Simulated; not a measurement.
**Run report: H2O, geometry relaxation**

The run: geometry relaxation of H2O. Method and program: RKS PBE-D4/def2-SVPD.

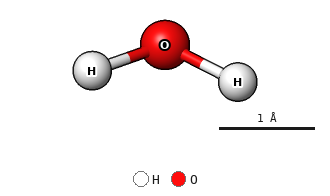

*The starting structure (ball-and-stick view, seen at an oblique angle).*

Bond lengths as drawn: H–O 0.97 Å.

The input:
```yaml
crystal:
  periodic: [false, false, false]
  atoms:
    - { symbol: H, position_ang: [-0.004442, 0.0, -0.009228] }
    - { symbol: O, position_ang: [-0.003186, 0.0, 0.962675] }
    - { symbol: H, position_ang: [0.937628, 0.0, 1.206553] }
basis:
  gaussian: { orbitals: def2-SVPD }
hamiltonian:
  xc: pbe
  dispersion: d4
output:
  forces: true
relax:
  f_tol: 0.003
  max_steps: 120
```

Machine: 1 thread of Arm Neoverse V1, 24 GiB of memory available, shared host.

Launched with:
```bash
dft run input.yaml --threads 1 --pin off --max-ram 2560MiB --backend cpu --events-out ev --progress --plain --runs-dir out
```

Output:
```
The last accepted step is kept in [file] (removed where the run ends without a failure and the disk answers)
Engine: dft, aarch64-unknown-linux-gnu
Functional definition: PBE
  parameter kappa = 0.804
  parameter beta = 0.06672455060314922
  exchange = pbe_x(kappa = kappa, mu = beta*pi^2/3)
  correlation = pbe_c(beta = beta)
313 factors; their error is unknown
mean field evaluation 1: about -2070.7833 eV, gradient 5.5e1 eV
mean field evaluation 2: about -2043.9233 eV, gradient 1.3e2 eV
mean field evaluation 4: about -2076.1299 eV, gradient 6.8e-1 eV
mean field evaluation 8: about -2076.1182 eV, gradient 1.3e-1 eV
mean field -2076.11827441 eV, -76.2959393412 hartree, gradient 1.7e-5 eV, S^2 0.000000; 0 other end points of the search recorded, 0 dependent functions left out
the calculation of the forces begins
reference -2076.11830484 eV, -76.2959404595 hartree; 5, 5 occupied and 34, 34 virtual orbitals, 313 factors
relax step   1: F+E_penalty+E_count = -2076.12364083 eV  Δ(F+E_penalty+E_count) = +0.000e0 eV  max|allowed force component| = 2.038e-2 eV/Å  Δτ_max = 0.0000 Å  (23 SCF iters, accepted)
these checks for a lower state are left out or cut short: starts, cluster_reference, orbital_swaps, neighbouring_geometries, increment
313 factors; their error is unknown
mean field evaluation 16: about -2076.1308 eV, gradient 1.4e-1 eV
mean field -2076.11828518 eV, -76.2959397367 hartree, gradient 2.4e-5 eV, S^2 0.000000; 0 other end points of the search recorded, 0 dependent functions left out
the calculation of the forces begins
reference -2076.11831560 eV, -76.2959408549 hartree; 5, 5 occupied and 34, 34 virtual orbitals, 313 factors
relax step   2: F+E_penalty+E_count = -2076.12365244 eV  Δ(F+E_penalty+E_count) = -1.161e-5 eV  max|allowed force component| = 1.180e-2 eV/Å  Δτ_max = 0.0003 Å  (16 SCF iters, accepted)
these checks for a lower state are left out or cut short: starts, cluster_reference, orbital_swaps, neighbouring_geometries, increment
313 factors; their error is unknown
mean field -2076.11829027 eV, -76.2959399239 hartree, gradient 3.4e-5 eV, S^2 0.000000; 0 other end points of the search recorded, 0 dependent functions left out
the calculation of the forces begins
reference -2076.11832069 eV, -76.2959410419 hartree; 5, 5 occupied and 34, 34 virtual orbitals, 313 factors
relax step   3: F+E_penalty+E_count = -2076.12365866 eV  Δ(F+E_penalty+E_count) = -6.226e-6 eV  max|allowed force component| = 7.533e-4 eV/Å  Δτ_max = 0.0005 Å  (16 SCF iters, accepted)
313 factors; their error is unknown
mean field evaluation 32: about -2076.1308 eV, gradient 1.5e-1 eV
```

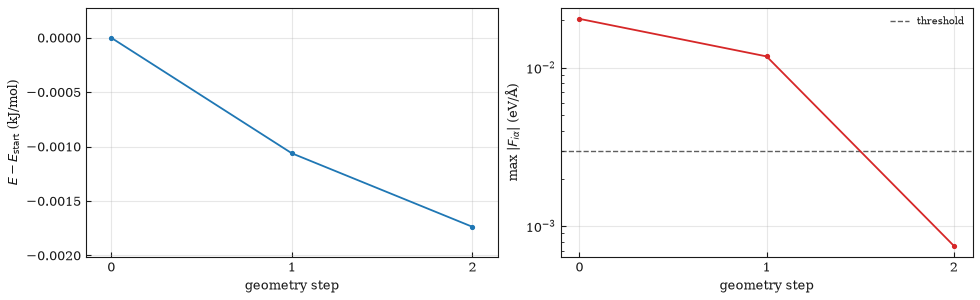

*Progress of the relaxation, step by step (the first geometry is step 0 here and step 1 in the log).*

The atoms keep their places after the best rigid fit (all moves are under 0.005 Å). The energy falls by next to nothing (0.0 kJ/mol) in 2 geometry steps. Largest force component: 0.02 eV/Å at the start, 0.00075 eV/Å at the end.

```
mean field -2076.11829027 eV, -76.2959399239 hartree, gradient 3.4e-5 eV, S^2 0.000000; 1 other end points of the search recorded, 0 dependent functions left out
the calculation of the forces begins
reference -2076.11832069 eV, -76.2959410419 hartree; 5, 5 occupied and 34, 34 virtual orbitals, 313 factors
Total energy: -2076.12368909 eV, -76.2961383267 hartree
Atom 0 at    -0.003664    -0.000000    -0.008914 Å, force    -0.000140     0.000000    -0.000753 eV/Å
Atom 1 at    -0.003854    -0.000000     0.963193 Å, force    -0.000555    -0.000000     0.000430 eV/Å
Atom 2 at     0.937518     0.000000     1.205721 Å, force     0.000694     0.000000     0.000324 eV/Å
Dipole moment:     0.302693    -0.000000    -0.234546 e Å
```

Trajectory as extended XYZ (Å, eV, eV/Å), 3 frames, from step=1 to step=3:
```
3
Properties=species:S:1:pos:R:3:forces:R:3 step=1 energy=-2076.12364
H    -0.0044    0.0000   -0.0092    0.0115   0.0000  -0.0062
O    -0.0032    0.0000    0.9627   -0.0204   0.0000   0.0158
H     0.9376    0.0000    1.2066    0.0089   0.0000  -0.0096
3
Properties=species:S:1:pos:R:3:forces:R:3 step=2 energy=-2076.12365
H    -0.0041    0.0000   -0.0091    0.0068   0.0000  -0.0034
O    -0.0035    0.0000    0.9629   -0.0118   0.0000   0.0091
H     0.9376    0.0000    1.2062    0.0050   0.0000  -0.0058
3
Properties=species:S:1:pos:R:3:forces:R:3 step=3 energy=-2076.12366
H    -0.0037    0.0000   -0.0089   -0.0001   0.0000  -0.0008
O    -0.0039    0.0000    0.9632   -0.0006   0.0000   0.0004
H     0.9375    0.0000    1.2057    0.0007   0.0000   0.0003
```

Summary:

- outcome: converged
- total energy: −2076.1237 eV
- mean-field energy: −2076.1183 eV
- largest force (length of the vector) at the end: 0.001 eV/Å
- wall time: 1.2 s
- peak memory: 0.081 GiB
